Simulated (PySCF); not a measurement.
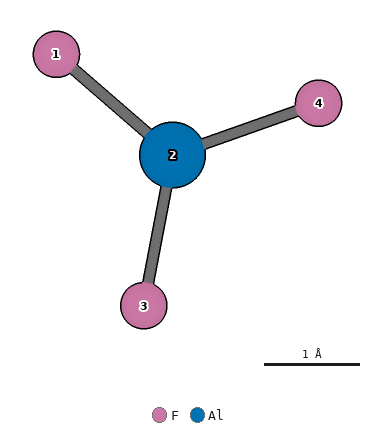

Fig. 1: The structure as given in the input (ball-and-stick view, seen on its broad side; atoms are numbered from 1 in the order of the input). Sticks mark near contacts.

# AlF₃ (charge +1): geometry relaxation (part 1 of 2)

AlF₃, charge +1, multiplicity 2, computed with HF/3-21G, UHF (PySCF 2.14.0).

The atoms were displaced at random from an optimised geometry. The geometry is that of the parent species in another charge or spin state. Figures and captions count atoms from 1; the log counts them from 0 in places.

The program's output
```
[file] SyntaxWarning: invalid escape sequence '\W'
  S = {(paw_set(r)[0], bool(re.search(r"spin_orbit\W+true|paw_fr", str((r.get("files") or {}).get("input") or "")) or re.search("(?i)spin.orbit\W+(value\W+)?(true|yes)|value\W+spin-orbit", json.dumps(r.get("inputs"), default=str)))) for r in records}

#|     Arguments passed to driver run_optimizer():      |#
customengine              <pyscf.geomopt.geometric_solver.PySCFEngine object>
maxiter                   80
----------------------------------------------------------
Custom engine selected.
Bonds will be generated from interatomic distances less than 1.20 times sum of covalent radii
12 internal coordinates being used (instead of 12 Cartesians)
Internal coordinate system (atoms numbered from 1):
Distance 1-2
Distance 2-3
Distance 2-4
Angle 1-2-4
Angle 3-2-4
Out-of-Plane 2-1-3-4
Translation-X 1-4
Translation-Y 1-4
Translation-Z 1-4
Rotation-A 1-4
Rotation-B 1-4
Rotation-C 1-4
<class 'geometric.internal.Distance'> : 3
<class 'geometric.internal.Angle'> : 2
<class 'geometric.internal.OutOfPlane'> : 1
<class 'geometric.internal.TranslationX'> : 1
<class 'geometric.internal.TranslationY'> : 1
<class 'geometric.internal.TranslationZ'> : 1
<class 'geometric.internal.RotationA'> : 1
<class 'geometric.internal.RotationB'> : 1
<class 'geometric.internal.RotationC'> : 1
> ===== Optimization Info: ====
> Job type: Energy minimization
> Maximum number of optimization cycles: 80
> Initial / maximum trust radius (Angstrom): 0.100 / 0.300
> Convergence Criteria:
> Will converge when all 5 criteria are reached:
>  |Delta-E| < 1.00e-06
>  RMS-Grad  < 3.00e-04
>  Max-Grad  < 4.50e-04
>  RMS-Disp  < 1.20e-03
>  Max-Disp  < 1.80e-03
> === End Optimization Info ===

Geometry optimization cycle 1
Cartesian coordinates (Angstrom)
 Atom        New coordinates             dX        dY        dZ
   F   0.881245  -0.715538   1.158776   -0.000000  0.000000  0.000000
  Al  -0.011582   0.011110   0.009056    0.000000  0.000000  0.000000
   F  -1.432512  -0.617180  -0.434055    0.000000  0.000000  0.000000
   F   0.558525   1.352310  -0.745670    0.000000  0.000000  0.000000

WARN: Mole.unit (angstrom) is changed to Bohr

WARN: HOMO -0.676215798210136 >= LUMO -0.676215798210136

converged SCF energy = -537.022607924657  <S^2> = 0.75126389  2S+1 = 2.0012635
--------------- SecondOrderUHF_Scanner gradients ---------------
         x                y                z
0 F    -0.0046124818    -0.0180990785     0.0108899512
1 Al     0.0533830717     0.1434919991    -0.0831819824
2 F    -0.0016237499    -0.0144574179     0.0100135876
3 F    -0.0471468401    -0.1109355028     0.0622784436
----------------------------------------------
cycle 1: E = -537.022607925  dE = -537.023  norm(grad) = 0.22259
Step    0 : Gradient = 1.113e-01/1.742e-01 (rms/max) Energy = -537.0226079247
Hessian Eigenvalues: 4.50000e-02 5.00000e-02 5.00000e-02 ... 4.40148e-01 4.63383e-01 4.83171e-01

Geometry optimization cycle 2
Cartesian coordinates (Angstrom)
 Atom        New coordinates             dX        dY        dZ
   F   0.964683  -0.665397   1.178192    0.083438  0.050141  0.019416
  Al  -0.045392  -0.090920   0.054814   -0.033810 -0.102030  0.045758
   F  -1.481798  -0.564709  -0.503289   -0.049286  0.052471 -0.069234
   F   0.558183   1.351728  -0.741610   -0.000342 -0.000582  0.004060
converged SCF energy = -537.053154650645  <S^2> = 0.75118076  2S+1 = 2.0011804
--------------- SecondOrderUHF_Scanner gradients ---------------
         x                y                z
0 F    -0.0016298509    -0.0084787763     0.0056991178
1 Al     0.0271178208     0.0713110251    -0.0406498170
2 F    -0.0022588035    -0.0073450422     0.0043738284
3 F    -0.0232291664    -0.0554872065     0.0305768709
----------------------------------------------
cycle 2: E = -537.053154651  dE = -0.0305467  norm(grad) = 0.110506
Step    1 : Displace = 9.150e-02/1.168e-01 (rms/max) Trust = 1.000e-01 (=) Grad = 5.525e-02/8.645e-02 (rms/max) E (change) = -537.0531546506 (-3.055e-02) Quality = 1.083
Hessian Eigenvalues: 4.51224e-02 5.00000e-02 5.00000e-02 ... 3.40655e-01 4.63293e-01 4.83148e-01

Geometry optimization cycle 3
Cartesian coordinates (Angstrom)
 Atom        New coordinates             dX        dY        dZ
   F   1.033308  -0.618875   1.178604    0.068625  0.046523  0.000412
  Al  -0.091332  -0.179262   0.118218   -0.045940 -0.088342  0.063404
   F  -1.506774  -0.516226  -0.565721   -0.024976  0.048483 -0.062432
   F   0.560474   1.345064  -0.742994    0.002291 -0.006664 -0.001385
converged SCF energy = -537.066814488764  <S^2> = 0.75124101  2S+1 = 2.0012406
--------------- SecondOrderUHF_Scanner gradients ---------------
         x                y                z
0 F    -0.0037089587    -0.0015181388    -0.0017453072
1 Al     0.0110587734     0.0263182747    -0.0135557930
2 F     0.0023529486    -0.0018961183     0.0025137903
3 F    -0.0097027634    -0.0229040176     0.0127873100
----------------------------------------------
cycle 3: E = -537.066814489  dE = -0.0136598  norm(grad) = 0.0426089
Step    2 : Displace = 8.326e-02/1.180e-01 (rms/max) Trust = 1.414e-01 (+) Grad = 2.130e-02/3.160e-02 (rms/max) E (change) = -537.0668144888 (-1.366e-02) Quality = 1.331
Hessian Eigenvalues: 4.52713e-02 5.00000e-02 5.00000e-02 ... 3.02471e-01 4.67488e-01 4.85427e-01

Geometry optimization cycle 4
Cartesian coordinates (Angstrom)
 Atom        New coordinates             dX        dY        dZ
   F   1.068568  -0.593027   1.183076    0.035260  0.025847  0.004471
  Al  -0.113430  -0.239304   0.146413   -0.022098 -0.060043  0.028195
   F  -1.521933  -0.488094  -0.596058   -0.015158  0.028132 -0.030337
   F   0.562471   1.351127  -0.745323    0.001996  0.006064 -0.002329
converged SCF energy = -537.070271024403  <S^2> = 0.75128625  2S+1 = 2.0012858
--------------- SecondOrderUHF_Scanner gradients ---------------
         x                y                z
0 F    -0.0010123260    -0.0003707921    -0.0007892762
1 Al     0.0038652824     0.0101678105    -0.0049696272
2 F     0.0010566330    -0.0004496960     0.0006271541
3 F    -0.0039095895    -0.0093473224     0.0051317493
----------------------------------------------
cycle 4: E = -537.070271024  dE = -0.00345654  norm(grad) = 0.0165985
Step    3 : Displace = 4.692e-02/6.990e-02 (rms/max) Trust = 2.000e-01 (+) Grad = 8.299e-03/1.196e-02 (rms/max) E (change) = -537.0702710244 (-3.457e-03) Quality = 1.326
Hessian Eigenvalues: 4.52830e-02 5.00000e-02 5.00000e-02 ... 2.91920e-01 4.67085e-01 4.84870e-01

Geometry optimization cycle 5
Cartesian coordinates (Angstrom)
 Atom        New coordinates             dX        dY        dZ
   F   1.082173  -0.583101   1.185498    0.013605  0.009926  0.002422
  Al  -0.124157  -0.269877   0.160096   -0.010727 -0.030572  0.013683
   F  -1.528637  -0.477452  -0.607489   -0.006704  0.010641 -0.011431
   F   0.566297   1.361132  -0.749997    0.003826  0.010005 -0.004674
converged SCF energy = -537.070969106065  <S^2> = 0.7513075  2S+1 = 2.0013071
--------------- SecondOrderUHF_Scanner gradients ---------------
         x                y                z
0 F     0.0003230854     0.0000100752    -0.0001398542
1 Al     0.0009857729     0.0031917367    -0.0012248481
2 F     0.0000105985     0.0000272014    -0.0003581940
3 F    -0.0013194568    -0.0032290133     0.0017228963
----------------------------------------------
cycle 5: E = -537.070969106  dE = -0.000698082  norm(grad) = 0.00529606
Step    4 : Displace = 2.209e-02/3.516e-02 (rms/max) Trust = 2.828e-01 (+) Grad = 2.648e-03/3.890e-03 (rms/max) E (change) = -537.0709691061 (-6.981e-04) Quality = 1.246
Hessian Eigenvalues: 4.51779e-02 5.00000e-02 5.00000e-02 ... 2.81573e-01 4.67631e-01 4.85927e-01

Geometry optimization cycle 6
Cartesian coordinates (Angstrom)
 Atom        New coordinates             dX        dY        dZ
   F   1.083355  -0.582978   1.187210    0.001182  0.000123  0.001712
  Al  -0.126502  -0.278812   0.162939   -0.002345 -0.008935  0.002843
   F  -1.530747  -0.477313  -0.607940   -0.002110  0.000139 -0.000451
   F   0.569569   1.369805  -0.754102    0.003273  0.008673 -0.004105
converged SCF energy = -537.071054519505  <S^2> = 0.75131598  2S+1 = 2.0013156
--------------- SecondOrderUHF_Scanner gradients ---------------
         x                y                z
0 F     0.0003772894     0.0000767967    -0.0000906772
1 Al     0.0000671996     0.0007883849     0.0000199519
2 F    -0.0000782180     0.0000922832    -0.0004013873
3 F    -0.0003662711    -0.0009574648     0.0004721127
----------------------------------------------
cycle 6: E = -537.07105452  dE = -8.54134e-05  norm(grad) = 0.00149414
Step    5 : Displace = 7.159e-03/1.012e-02 (rms/max) Trust = 3.000e-01 (+) Grad = 7.471e-04/1.129e-03 (rms/max) E (change) = -537.0710545195 (-8.541e-05) Quality = 1.231
Hessian Eigenvalues: 4.28152e-02 5.00000e-02 5.00000e-02 ... 2.51110e-01 4.67503e-01 4.85571e-01

Geometry optimization cycle 7
Cartesian coordinates (Angstrom)
 Atom        New coordinates             dX        dY        dZ
   F   1.081395  -0.585162   1.188545   -0.001960 -0.002184  0.001335
  Al  -0.125807  -0.279909   0.161824    0.000695 -0.001097 -0.001115
   F  -1.531441  -0.479607  -0.605687   -0.000694 -0.002294  0.002254
   F   0.571528   1.375381  -0.756575    0.001959  0.005576 -0.002474
converged SCF energy = -537.071066820057  <S^2> = 0.75131977  2S+1 = 2.0013193
--------------- SecondOrderUHF_Scanner gradients ---------------
         x                y                z
0 F     0.0002140722     0.0000233075    -0.0000969483
1 Al    -0.0001730438     0.0001111556     0.0002964674
2 F    -0.0000022472     0.0000305386    -0.0002443402
3 F    -0.0000387813    -0.0001650018     0.0000448210
----------------------------------------------
cycle 7: E = -537.07106682  dE = -1.23006e-05  norm(grad) = 0.000526631
Step    6 : Displace = 4.031e-03/6.384e-03 (rms/max) Trust = 3.000e-01 (=) Grad = 2.633e-04/3.608e-04 (rms/max) E (change) = -537.0710668201 (-1.230e-05) Quality = 1.283
Hessian Eigenvalues: 3.37246e-02 5.00000e-02 5.00000e-02 ... 2.50003e-01 4.67016e-01 4.84011e-01

Geometry optimization cycle 8
Cartesian coordinates (Angstrom)
 Atom        New coordinates             dX        dY        dZ
   F   1.079369  -0.586988   1.189521   -0.002026 -0.001826  0.000976
  Al  -0.124423  -0.279337   0.159823    0.001384  0.000572 -0.002001
   F  -1.531736  -0.481554  -0.603479   -0.000295 -0.001947  0.002208
   F   0.572465   1.378581  -0.757759    0.000937  0.003200 -0.001183
converged SCF energy = -537.07106991995  <S^2> = 0.75132145  2S+1 = 2.001321
--------------- SecondOrderUHF_Scanner gradients ---------------
         x                y                z
0 F     0.0000780835    -0.0000365782    -0.0000822978
1 Al    -0.0001824115    -0.0000141385     0.0002694512
2 F     0.0000455532    -0.0000342961    -0.0001053626
3 F     0.0000587747     0.0000850128    -0.0000817908
----------------------------------------------
cycle 8: E = -537.07106992  dE = -3.09989e-06  norm(grad) = 0.000389884
Step    7 : Displace = 2.989e-03/3.497e-03 (rms/max) Trust = 3.000e-01 (=) Grad = 1.949e-04/3.257e-04 (rms/max) E (change) = -537.0710699200 (-3.100e-06) Quality = 1.291
Hessian Eigenvalues: 2.26018e-02 5.00000e-02 5.00000e-02 ... 2.50010e-01 4.67101e-01 4.84303e-01

Geometry optimization cycle 9
Cartesian coordinates (Angstrom)
 Atom        New coordinates             dX        dY        dZ
   F   1.078224  -0.587716   1.190081   -0.001146 -0.000728  0.000559
  Al  -0.123269  -0.279005   0.158156    0.001154  0.000331 -0.001667
   F  -1.531895  -0.482364  -0.602207   -0.000159 -0.000810  0.001272
   F   0.572616   1.379787  -0.757922    0.000151  0.001207 -0.000164
converged SCF energy = -537.071070893146  <S^2> = 0.75132187  2S+1 = 2.0013214
--------------- SecondOrderUHF_Scanner gradients ---------------
         x                y                z
0 F     0.0000107578    -0.0000616862    -0.0000583652
1 Al    -0.0001181870     0.0000308101     0.0001652602
2 F     0.0000524024    -0.0000614529    -0.0000312376
3 F     0.0000550269     0.0000923290    -0.0000756574
----------------------------------------------
cycle 9: E = -537.071070893  dE = -9.73196e-07  norm(grad) = 0.000272637
Step    8 : Displace = 1.585e-03/2.008e-03 (rms/max) Trust = 3.000e-01 (=) Grad = 1.363e-04/2.055e-04 (rms/max) E (change) = -537.0710708931 (-9.732e-07) Quality = 1.361
Hessian Eigenvalues: 1.29798e-02 4.99999e-02 5.00000e-02 ... 2.51951e-01 4.67351e-01 4.85326e-01

Geometry optimization cycle 10
Cartesian coordinates (Angstrom)
 Atom        New coordinates             dX        dY        dZ
   F   1.077710  -0.587696   1.190450   -0.000514  0.000020  0.000369
  Al  -0.122367  -0.279299   0.156823    0.000901 -0.000294 -0.001333
   F  -1.532065  -0.482401  -0.601568   -0.000170 -0.000037  0.000640
   F   0.572398   1.380098  -0.757598   -0.000218  0.000311  0.000324
converged SCF energy = -537.071071423254  <S^2> = 0.75132178  2S+1 = 2.0013213
--------------- SecondOrderUHF_Scanner gradients ---------------
         x                y                z
0 F    -0.0000173807    -0.0000574746    -0.0000326897
1 Al    -0.0000483884     0.0000753086     0.0000645176
2 F     0.0000393229    -0.0000580214     0.0000049119
3 F     0.0000264462     0.0000401874    -0.0000367398
----------------------------------------------
cycle 10: E = -537.071071423  dE = -5.30107e-07  norm(grad) = 0.000159532
```

The PySCF run behind this (4 atoms in its input) took 9.6 s of wall time on one thread of Arm Neoverse N1. The host was shared, so the time is rough.
